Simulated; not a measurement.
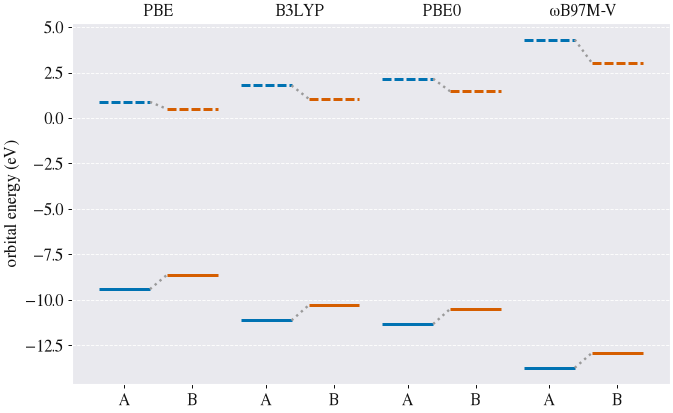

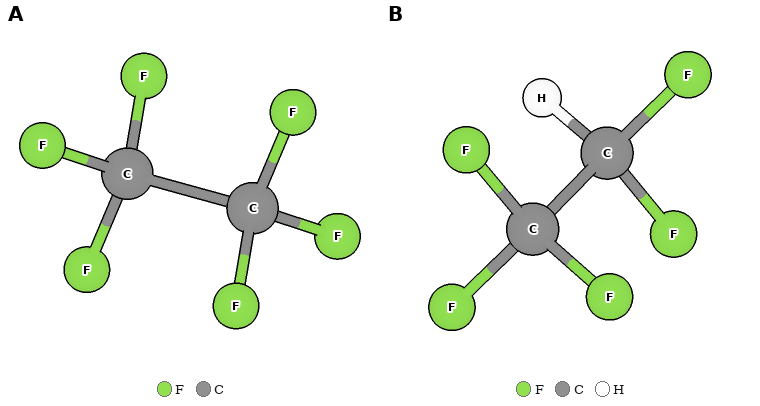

One change: A, C₂F₆ (SMILES FC(F)(F)C(F)(F)F), becomes B, C₂HF₅ (SMILES FC(F)C(F)(F)F). F on C is replaced by H. HOMO (solid) and LUMO (dashed) computed in def2-TZVPP at PBE0-D4/def2-TZVP geometries, both minima by their frequencies, gas phase. Empty levels above zero depend strongly on the basis.

What does the change do to HOMO and LUMO?

Answer. PBE: the HOMO rises by 0.78 eV, the LUMO falls by 0.38 eV, and the separation goes from 10.29 to 9.13 eV. B3LYP: the HOMO rises by 0.83 eV, the LUMO falls by 0.72 eV, and the separation goes from 12.91 to 11.37 eV. PBE0: the HOMO rises by 0.83 eV, the LUMO falls by 0.69 eV, and the separation goes from 13.49 to 11.96 eV. ωB97M-V: the HOMO rises by 0.81 eV, the LUMO falls by 1.27 eV, and the separation goes from 18.04 to 15.96 eV.

Do the functionals agree on the effect?

Answer. They agree on the direction for both levels; the HOMO shift lies between 0.78 and 0.83 eV and the LUMO shift between −1.27 and −0.38 eV, while the separations themselves differ by up to 7.8 eV between functionals.
